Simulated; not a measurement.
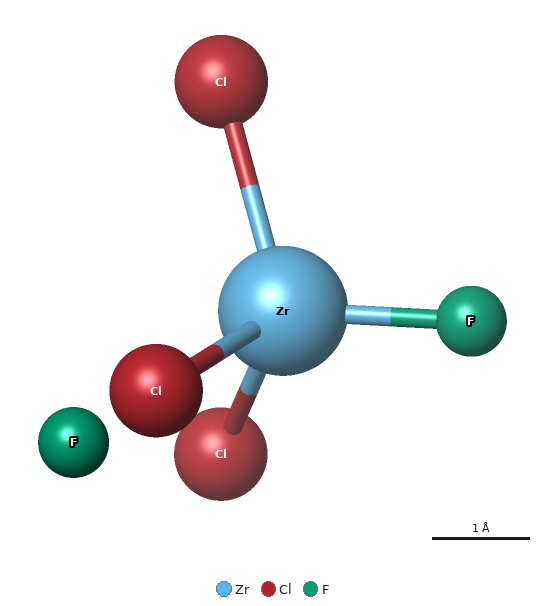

The input geometry (ball-and-stick view, seen at an oblique angle). Sticks mark near contacts.

# Geometry relaxation, with input and output: ZrCl₃F₂

- system: ZrCl₃F₂, multiplicity 2
- method: UKS PBE-D4/def2-SVP

The input holds or restrains some coordinates. It belongs to a series of runs on one base structure; here: pulled along the bonds that form and break, towards end B.

## Log
```
The last accepted step is kept in [file] (removed where the run ends without a failure and the disk answers)
Engine: dft, aarch64-unknown-linux-gnu
Functional definition: PBE
  parameter kappa = 0.804
  parameter beta = 0.06672455060314922
  exchange = pbe_x(kappa = kappa, mu = beta*pi^2/3)
  correlation = pbe_c(beta = beta)
1159 factors; their error is unknown
mean field evaluation 1: about -44244.6817 eV, gradient 3.7e1 eV
mean field evaluation 2: about -43747.1324 eV, gradient 2.7e2 eV
mean field evaluation 4: about -44097.8046 eV, gradient 1.9e2 eV
mean field evaluation 8: about -44250.3008 eV, gradient 1.6e0 eV
mean field evaluation 16: about -44250.2584 eV, gradient 2.1e-3 eV
mean field evaluation 32: about -44250.1292 eV, gradient 4.6e0 eV
mean field -44250.25841453 eV, -1626.1670028317 hartree, gradient 2.8e-5 eV, S^2 0.753489; 2 other end points of the search recorded, 0 dependent functions left out
the calculation of the forces begins
reference -44250.25849419 eV, -1626.1670057591 hartree; 41, 40 occupied and 72, 73 virtual orbitals, 1159 factors
relax step   1: F+E_penalty+E_count = -44250.42915851 eV  Δ(F+E_penalty+E_count) = +0.000e0 eV  max|allowed force component| = 3.827e0 eV/Å  E_restraint = 14.88750000 eV  max|allowed force component, restraints' pulls added| = 3.367e1 eV/Å  Δτ_max = 0.0000 Å  (77 SCF iters, accepted)
  distance Cl 1 - F 5 = 1.8000 Å
  distance Zr 0 - Cl 1 = 2.7700 Å
these checks for a lower state are left out or cut short: starts, cluster_reference, orbital_swaps, neighbouring_geometries, increment
1159 factors; their error is unknown
mean field -44249.87552229 eV, -1626.1529318013 hartree, gradient 1.8e-5 eV, S^2 0.752996; 0 other end points of the search recorded, 0 dependent functions left out
the calculation of the forces begins
reference -44249.87560062 eV, -1626.1529346798 hartree; 41, 40 occupied and 72, 73 virtual orbitals, 1159 factors
relax step   2: F+E_penalty+E_count = -44250.04891474 eV  Δ(F+E_penalty+E_count) = +3.802e-1 eV  max|allowed force component| = 3.732e0 eV/Å  E_restraint = 5.89365342 eV  max|allowed force component, restraints' pulls added| = 1.953e1 eV/Å  Δτ_max = 0.1937 Å  (40 SCF iters, accepted)
  distance Cl 1 - F 5 = 1.6729 Å
  distance Zr 0 - Cl 1 = 3.1175 Å
these checks for a lower state are left out or cut short: starts, cluster_reference, orbital_swaps, neighbouring_geometries, increment
1159 factors; their error is unknown
mean field -44249.38400267 eV, -1626.1348687884 hartree, gradient 1.5e-5 eV, S^2 0.752263; 0 other end points of the search recorded, 0 dependent functions left out
the calculation of the forces begins
reference -44249.38407956 eV, -1626.1348716139 hartree; 41, 40 occupied and 72, 73 virtual orbitals, 1159 factors
relax step   3: F+E_penalty+E_count = -44249.56083793 eV  Δ(F+E_penalty+E_count) = +4.881e-1 eV  max|allowed force component| = 5.495e0 eV/Å  E_restraint = 1.02616828 eV  max|allowed force component, restraints' pulls added| = 7.420e0 eV/Å  Δτ_max = 0.1967 Å  (40 SCF iters, accepted)
  distance Cl 1 - F 5 = 1.5637 Å
  distance Zr 0 - Cl 1 = 3.4663 Å
these checks for a lower state are left out or cut short: starts, cluster_reference, orbital_swaps, neighbouring_geometries, increment
1159 factors; their error is unknown
mean field -44249.47679490 eV, -1626.1382788399 hartree, gradient 2.3e-5 eV, S^2 0.752179; 0 other end points of the search recorded, 0 dependent functions left out
the calculation of the forces begins
reference -44249.47687118 eV, -1626.1382816431 hartree; 41, 40 occupied and 72, 73 virtual orbitals, 1159 factors
relax step   4: F+E_penalty+E_count = -44249.64815633 eV  Δ(F+E_penalty+E_count) = -8.732e-2 eV  max|allowed force component| = 3.413e0 eV/Å  E_restraint = 0.17806475 eV  max|allowed force component, restraints' pulls added| = 2.696e-1 eV/Å  Δτ_max = 0.1512 Å  (41 SCF iters, accepted)
  distance Cl 1 - F 5 = 1.6084 Å
  distance Zr 0 - Cl 1 = 3.7091 Å
these checks for a lower state are left out or cut short: starts, cluster_reference, orbital_swaps, neighbouring_geometries, increment
1159 factors; their error is unknown
mean field evaluation 64: about -44249.5083 eV, gradient 2.3e-5 eV
mean field -44249.50832735 eV, -1626.1394376360 hartree, gradient 2.3e-5 eV, S^2 0.752353; 0 other end points of the search recorded, 0 dependent functions left out
the calculation of the forces begins
reference -44249.50840373 eV, -1626.1394404429 hartree; 41, 40 occupied and 72, 73 virtual orbitals, 1159 factors
relax step   5: F+E_penalty+E_count = -44249.68056364 eV  Δ(F+E_penalty+E_count) = -3.241e-2 eV  max|allowed force component| = 3.028e0 eV/Å  E_restraint = 0.21695554 eV  max|allowed force component, restraints' pulls added| = 9.545e-1 eV/Å  Δτ_max = 0.1311 Å  (42 SCF iters, rejected (line search))
  distance Cl 1 - F 5 = 1.6200 Å
  distance Zr 0 - Cl 1 = 3.7117 Å
these checks for a lower state are left out or cut short: starts, cluster_reference, orbital_swaps, neighbouring_geometries, increment
1159 factors; their error is unknown
mean field -44249.46649325 eV, -1626.1379002614 hartree, gradient 1.6e-5 eV, S^2 0.752208; 0 other end points of the search recorded, 0 dependent functions left out
the calculation of the forces begins
reference -44249.46656926 eV, -1626.1379030547 hartree; 41, 40 occupied and 72, 73 virtual orbitals, 1159 factors
relax step   6: F+E_penalty+E_count = -44249.63922180 eV  Δ(F+E_penalty+E_count) = +8.935e-3 eV  max|allowed force component| = 3.509e0 eV/Å  E_restraint = 0.16467090 eV  max|allowed force component, restraints' pulls added| = 2.259e-2 eV/Å  Δτ_max = 0.0463 Å  (36 SCF iters, accepted)
  distance Cl 1 - F 5 = 1.6039 Å
  distance Zr 0 - Cl 1 = 3.7063 Å
```

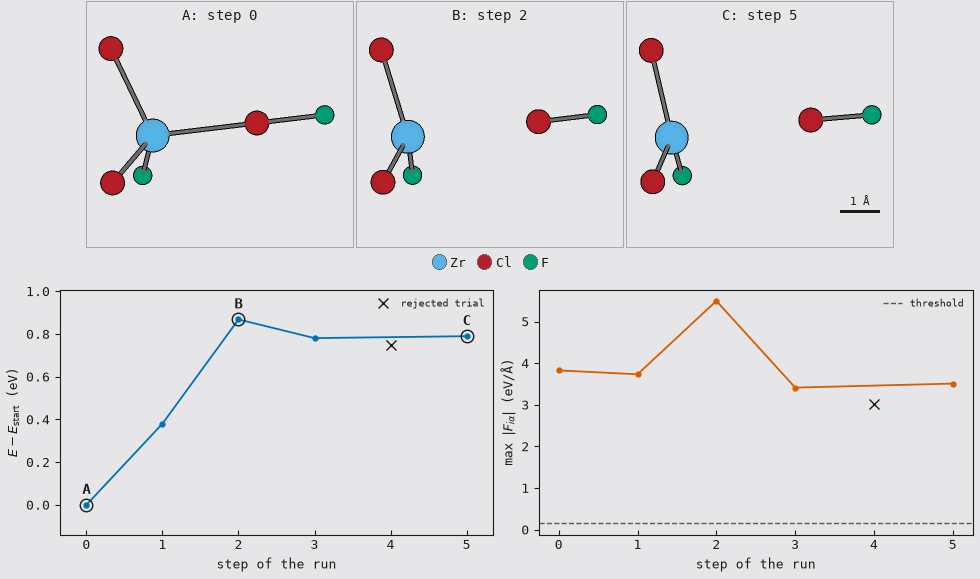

Frames of the restrained relaxation (ball-and-stick view, seen at a tilt) above the curves, on which the letters mark them (the first geometry is step 0 here and step 1 in the log).

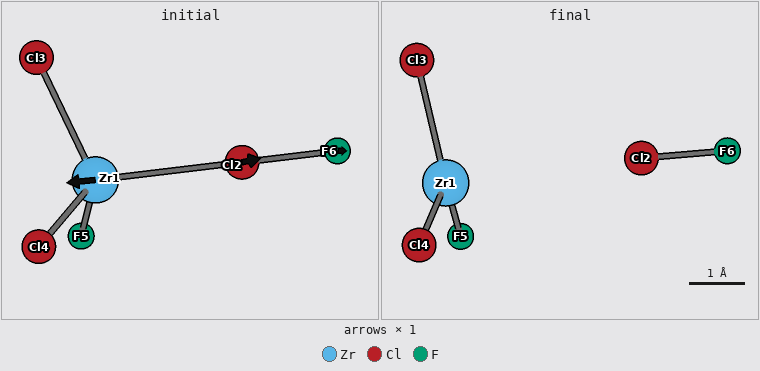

Before (left) and after (right) the restrained relaxation, at one scale (ball-and-stick view, seen at a tilt). The black arrows give the displacements, at true length. The energy rises by 0.790 eV in 5 geometry steps. Largest force component: 3.8 eV/Å at the start, 3.5 eV/Å at the end. The line search rejected the trial step at point 4 (counted from 0) and went back. Zr1 moves most after the best rigid fit: 0.56 Å. By element the largest moves are Zr 0.56 Å, Cl 0.39 Å, F 0.19 Å. Among the contacts that change: Zr1–Cl2 2.770 → 3.706 Å, Cl2–F6 1.800 → 1.604 Å, Zr1–Cl3 2.520 → 2.336 Å, Zr1–F5 1.979 → 1.897 Å. Bonds break: Zr1–Cl2 (2.77 → 3.71 Å). Among the angles that change: Cl3–Zr1–Cl4 109.5° → 119.0°, Cl3–Zr1–F5 109.5° → 118.9°. (Atoms are counted from 1 in the order of the input.)

```
1159 factors; their error is unknown
mean field -44249.46649325 eV, -1626.1379002614 hartree, gradient 1.8e-5 eV, S^2 0.752208; 1 other end points of the search recorded, 0 dependent functions left out
the calculation of the forces begins
reference -44249.46656926 eV, -1626.1379030547 hartree; 41, 40 occupied and 72, 73 virtual orbitals, 1159 factors
Total energy: -44249.63929780 eV, -1626.1442507115 hartree
Atom 0 at     0.009998     0.017506    -0.555400 Å, force    -0.004572    -0.016861     0.389307 eV/Å
Atom 1 at     0.030846     0.056142     3.150687 Å, force     0.101186     0.184655    -3.509001 eV/Å
Atom 2 at     2.328758     0.008197    -0.834512 Å, force     0.011260    -0.008951     0.008971 eV/Å
Atom 3 at    -1.156186     2.021468    -0.835918 Å, force    -0.015910     0.006218     0.008344 eV/Å
Atom 4 at    -0.935075    -1.622933    -0.673402 Å, force     0.010613     0.022595     0.010518 eV/Å
Atom 5 at    -0.021441    -0.039780     4.750844 Å, force    -0.102578    -0.187656     3.091861 eV/Å
Dipole moment:    -0.001482    -0.000872    -0.425905 e Å
```

## Trajectory as extended XYZ (Å, eV, eV/Å), 6 frames, from step=1 to step=6
```
6
Properties=species:S:1:pos:R:3:forces:R:3 step=1 energy=-44250.42916
Zr    0.0000    0.0000    0.0000   -0.0117  -0.0432  -0.5644
Cl    0.0000    0.0000    2.7700   -0.0154  -0.0259  -3.8269
Cl    2.3764    0.0000   -0.8392   -2.1193  -0.0077   0.7905
Cl   -1.1869    2.0563   -0.8392    1.0466  -1.8291   0.7872
F    -0.9326   -1.6157   -0.6593    1.0952   1.8982   0.8449
F     0.0000    0.0000    4.5700    0.0045   0.0077   1.9687
6
Properties=species:S:1:pos:R:3:forces:R:3 step=2 energy=-44250.04891
Zr    0.0044    0.0074   -0.1936    0.2442   0.3942  -0.0589
Cl   -0.0001   -0.0002    2.9239   -0.0060  -0.0097  -3.7321
Cl    2.3580   -0.0001   -0.8337   -1.4048  -0.0122   0.4160
Cl   -1.1778    2.0404   -0.8337    0.6836  -1.2095   0.4122
F    -0.9276   -1.6070   -0.6574    0.4795   0.8316   0.2794
F     0.0001    0.0001    4.5968    0.0034   0.0056   2.6835
6
Properties=species:S:1:pos:R:3:forces:R:3 step=3 energy=-44249.56084
Zr    0.0130    0.0215   -0.3895    0.1814   0.2999   0.1902
Cl   -0.0013   -0.0022    3.0767    0.0069   0.0122  -5.4951
Cl    2.3405   -0.0005   -0.8324   -0.4874  -0.0049   0.1367
Cl   -1.1697    2.0254   -0.8326    0.2352  -0.4171   0.1352
F    -0.9259   -1.6041   -0.6602    0.0636   0.1099   0.0574
F     0.0002    0.0004    4.6403    0.0002   0.0001   4.9756
6
Properties=species:S:1:pos:R:3:forces:R:3 step=4 energy=-44249.64816
Zr    0.0219    0.0355   -0.5301   -0.0781  -0.1252   0.3403
Cl    0.0104    0.0291    3.1789    0.0625   0.1367  -3.4131
Cl    2.3345   -0.0012   -0.8795   -0.0495   0.0096   0.0315
Cl   -1.1666    2.0200   -0.8787    0.0349  -0.0410   0.0308
F    -0.9259   -1.6057   -0.6741    0.0858   0.1482   0.0312
F    -0.0174   -0.0370    4.7857   -0.0556  -0.1283   2.9793
6
Properties=species:S:1:pos:R:3:forces:R:3 step=5 energy=-44249.68056 accepted=F
Zr    0.0129    0.0231   -0.5398    0.0144   0.0139   0.3954
Cl    0.0899    0.1328    3.1695    0.2358   0.3548  -3.0282
Cl    2.3252   -0.0041   -0.8637    0.0141   0.0035   0.0070
Cl   -1.1671    2.0117   -0.8643   -0.0052   0.0164   0.0087
F    -0.9322   -1.6145   -0.6626   -0.0048  -0.0086   0.0305
F    -0.0719   -0.1083    4.7632   -0.2542  -0.3801   2.5865
6
Properties=species:S:1:pos:R:3:forces:R:3 step=6 energy=-44249.63922
Zr    0.0100    0.0175   -0.5554   -0.0046  -0.0169   0.3893
Cl    0.0308    0.0561    3.1507    0.1012   0.1847  -3.5090
Cl    2.3288    0.0082   -0.8345    0.0113  -0.0090   0.0090
Cl   -1.1562    2.0215   -0.8359   -0.0159   0.0062   0.0083
F    -0.9351   -1.6229   -0.6734    0.0106   0.0226   0.0105
F    -0.0214   -0.0398    4.7508   -0.1026  -0.1877   3.0919
```

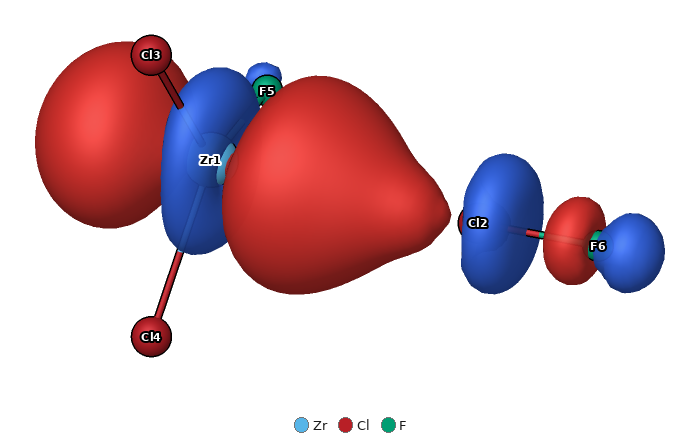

The HOMO (α) at ±0.1 Å⁻³ᐟ² (blue and red are the two phases), seen at a tilt. Its weight (Hirshfeld) is mainly on Zr1 (80 %) and Cl2 (10 %). Its energy is −5.48 eV.

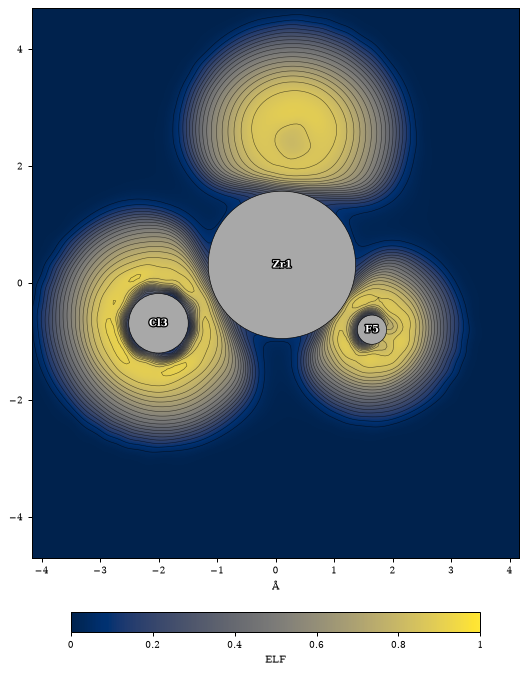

ELF on the plane of atoms Cl3, Zr1 and F5. Grey discs, where drawn, cover atomic cores. Atoms in the plane: Zr, Cl and F. Zr–F (1.90 Å): the ELF peaks at about 0.85 in the valence shell of F, 0.5 Å from its nucleus, and drops to about 0.25 between the two atoms. Zr–Cl (2.34 Å): the ELF peaks at about 0.85 in the valence shell of Cl, 0.8 Å from its nucleus, and is about 0.35 at the midpoint.

The run was set up as follows.

## Input file
```yaml
crystal:
  periodic: [false, false, false]
  atoms:
    - { symbol: Zr, position_ang: [0.0, 0.0, 0.0] }
    - { symbol: Cl, position_ang: [0.0, 0.0, 2.77] }
    - { symbol: Cl, position_ang: [2.3764, 0.0, -0.8392] }
    - { symbol: Cl, position_ang: [-1.1869, 2.0563, -0.8392] }
    - { symbol: F, position_ang: [-0.9326, -1.6157, -0.6593] }
    - { symbol: F, position_ang: [0.0, 0.0, 4.57] }
magnetization:
  spin_polarized: true
  initial_magnetization: 1
basis:
  gaussian: { orbitals: def2-SVP }
hamiltonian:
  xc: pbe
  dispersion: d4
relax:
  f_tol: 0.15
  max_steps: 25
  restrain:
    - { distance: [1, 5], at: 1.5, k: 30.0 }
    - { distance: [0, 1], at: 3.72, k: 30.0 }
output:
  orbitals: {}
```

Launch command:
```bash
dft run input.yaml --threads 4 --pin off --max-ram 5120MiB --backend cpu --events-out ev --progress --plain --runs-dir out
```

## Results in brief

```tsv
quantity	value
outcome	converged under the restraints of the input
total energy	−44249.6393 eV
mean-field energy	−44249.4666 eV
⟨S²⟩	0.752
largest force (length of the vector) at the end, held atoms and coordinates included	3.515 eV/Å
hardware	4 threads of Arm Neoverse V1, 24 GiB of memory available, shared host
wall time	21 s (CPU time 80 s)
peak memory	0.22 GiB
```
